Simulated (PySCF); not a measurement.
# One shape, several levels: quartet [C2H4]+

We compute a comparison of 4 runs (UB3LYP/STO-3G, UCISD/STO-3G, UCCSD(T)/STO-3G, FCI/STO-3G) of quartet [C2H4]+. 

The results are computed with PySCF 2.14.0.

8 further runs of the same task are left out: 8 set aside as unsound or not needed.

## (1) Starting point

The species is [C2H4]+ (6 atoms), meant as a quartet with charge +1. SMILES of the parent species: `[CH2][CH2+]`. The shape is that of a GFN2-xTB optimisation. This is one conformer, not always the lowest. That shape belongs to the parent species and isn't relaxed for this state.

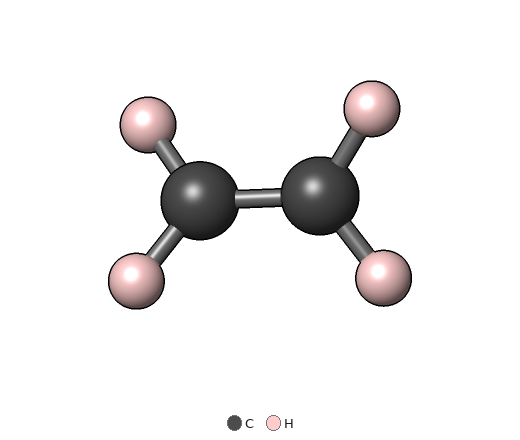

Viewed from a chosen angle; carbon dark grey, hydrogen pink.

## (2) The energy at UB3LYP/STO-3G (run 1)

Input file calc.py:

```python
from pyscf import gto, dft

mol = gto.Mole()
mol.atom = '''
C   -0.161720  -0.630520  -0.058830
C    0.161070   0.630500   0.058990
H   -1.053630  -1.096470   0.377870
H    0.421130  -1.380370  -0.609050
H    0.716390   1.210870  -0.688350
H   -0.083230   1.265990   0.919370
'''
mol.verbose = 3
mol.basis = 'sto-3g'
mol.charge = 1
mol.spin = 3
mol.max_memory = 1860
mol.build()

mf = dft.UKS(mol, xc='b3lyp')
mf.grids.level = 5
mf.conv_tol = 1e-10
mf.kernel()
if not mf.converged:
    mf = mf.newton().run(mf.mo_coeff, mf.mo_occ)

etot = mf.e_tot
print('Final energy', etot)
```

Launch:

```sh
$ OMP_NUM_THREADS=1 python calc.py
```

What it wrote:

```text
WARN: HOMO 0.0100911435763236 >= LUMO -0.351285321435639

WARN: HOMO -0.401137189803103 >= LUMO -0.57499956508022

WARN: HOMO -0.390094947485753 >= LUMO -0.569175179473498

WARN: HOMO -0.393128675486648 >= LUMO -0.57067498861127

WARN: HOMO -0.393088621851705 >= LUMO -0.570729068316302

WARN: HOMO -0.393092656876493 >= LUMO -0.570736361749143

WARN: HOMO -0.393093333723288 >= LUMO -0.570737331367649

WARN: HOMO -0.393093458761911 >= LUMO -0.570737630967296

WARN: HOMO -0.393093530089988 >= LUMO -0.570737686239299

converged SCF energy = -77.0011091559688  <S^2> = 3.7513994  2S+1 = 4.0006997
Final energy -77.0011091559688
```

Run time: 3.3 s. Hardware: 1 thread of Arm Neoverse V2, shared host; peak memory 0.18 GiB.

## (3) A single-point energy at UCISD/STO-3G (run 2)

Input file job.py:

```python
from pyscf import gto, scf, ci

mol = gto.Mole()
mol.atom = '''
C     -0.161720    -0.630520    -0.058830
C      0.161070     0.630500     0.058990
H     -1.053630    -1.096470     0.377870
H      0.421130    -1.380370    -0.609050
H      0.716390     1.210870    -0.688350
H     -0.083230     1.265990     0.919370
'''
mol.charge = 1
mol.basis = 'sto-3g'
mol.spin = 3
mol.verbose = 3
mol.max_memory = 1860
mol.build()

myscf = scf.UHF(mol)
myscf.conv_tol = 1e-10
myscf.kernel()
if not myscf.converged:
    myscf = myscf.newton().run(myscf.mo_coeff, myscf.mo_occ)

cisd = ci.CISD(myscf, frozen=2)
cisd.kernel()
energy = cisd.e_tot
print('E(%s) = %.9f' % ('CISD', energy))
```

Launch:

```sh
$ OMP_NUM_THREADS=1 python job.py
```

What it wrote:

```text
WARN: HOMO 0.162575264179389 >= LUMO -0.358959579479872

converged SCF energy = -76.508900450375  <S^2> = 3.7541074  2S+1 = 4.0020532
E(UCISD) = -76.60604647001442  E_corr = -0.09714601963939067
E(CISD) = -76.606046470
```

Wall time 0.56 s (1 thread of Arm Neoverse V2, shared host); peak memory 0.1 GiB.

## (4) The energy at UCCSD(T)/STO-3G (run 3)

Input file start.xyz:

```xyz
6

C     -0.161720    -0.630520    -0.058830
C      0.161070     0.630500     0.058990
H     -1.053630    -1.096470     0.377870
H      0.421130    -1.380370    -0.609050
H      0.716390     1.210870    -0.688350
H     -0.083230     1.265990     0.919370
```

Input file input.py:

```python
from pyscf import gto, scf, cc

mol = gto.M(
    atom='start.xyz',
    max_memory=1860,
    verbose=4,
    spin=3,
    basis='sto-3g',
    charge=1,
)

mf = scf.UHF(mol)
mf.conv_tol = 1e-10
mf.kernel()
if not mf.converged:
    mf = mf.newton().run(mf.mo_coeff, mf.mo_occ)

mycc = cc.CCSD(mf, frozen=2)
mycc.kernel()
e_t = mycc.ccsd_t()
etot = mycc.e_tot + e_t
print('E = %.10f Eh' % etot)
```

Launch:

```sh
$ OMP_NUM_THREADS=1 python input.py
```

What it wrote:

```text
PySCF version 2.14.0

[... 41 lines left out ...]
WARN: HOMO 0.162575264179389 >= LUMO -0.358959579479872
[... 50 lines left out ...]
converged SCF energy = -76.508900450375  <S^2> = 3.7541074  2S+1 = 4.0020532
[... 12 lines left out ...]
Init t2, MP2 energy = -0.0697420105283824
[... 15 lines left out ...]
UCCSD converged
[... 2 lines left out ...]
E = -76.6110096767 Eh
```

Run time: 0.62 s. Hardware: 1 thread of Arm Neoverse V2, shared host; peak memory 0.1 GiB.

## (5) A single-point energy at FCI/STO-3G (run 4)

Input file job.py:

```python
from pyscf import gto, scf, mcscf

molecule = gto.M(
    atom='''
C   -0.161720  -0.630520  -0.058830
C    0.161070   0.630500   0.058990
H   -1.053630  -1.096470   0.377870
H    0.421130  -1.380370  -0.609050
H    0.716390   1.210870  -0.688350
H   -0.083230   1.265990   0.919370
''',
    basis='sto-3g',
    spin=3,
    max_memory=1860,
    charge=1,
    verbose=3,
)

mf = scf.ROHF(molecule)
mf.conv_tol = 1e-10
mf.kernel()
if not mf.converged:
    mf = mf.newton().run(mf.mo_coeff, mf.mo_occ)

cas = mcscf.CASCI(mf, mf.mo_coeff.shape[-1] - 2, (molecule.nelec[0] - 2, molecule.nelec[1] - 2))  # full CI above the frozen core
cas.fix_spin_(ss=3.75)
cas.kernel()
e_tot = cas.e_tot
print('E(%s) = %.9f' % ('FCI', e_tot))
```

Launch:

```sh
$ OMP_NUM_THREADS=1 python job.py
```

What it wrote:

```text
converged SCF energy = -76.5064852927342
CASCI E = -76.6114669488787  E(CI) = -32.1347076237905  S^2 = 3.7500000
E(FCI) = -76.611466949
```

Run time: 7.2 s. Hardware: 1 thread of Arm Neoverse V2, shared host; peak memory 0.19 GiB.

## (6) The series

```
run            level  integration grid  frozen core orbitals  energy (Eh)  HOMO energy (eV)   ⟨S²⟩  wall time
  1    UB3LYP/STO-3G                 5                     –   -77.001109            -10.70  3.751      3.3 s
  2     UCISD/STO-3G                 –                     2   -76.606046            -15.10  3.754     0.56 s
  3  UCCSD(T)/STO-3G                 –                     2   -76.611010            -15.10  3.754     0.62 s
  4       FCI/STO-3G                 –                     2   -76.611467                 –      –      7.2 s
```

## (7) Results

| quantity | value |
| --- | --- |
| run 4: total energy | -76.61147 Eh |
| run 4: correlation energy (2 core orbitals frozen) | -105.0 mEh |

Against full CI in this basis: UCISD +5.4 mEh; UCCSD(T) +0.5 mEh. In runs 1, 2, 3, 4 the basis is minimal, so the values are rough. All runs together took 12 s, the longest 7.2 s.
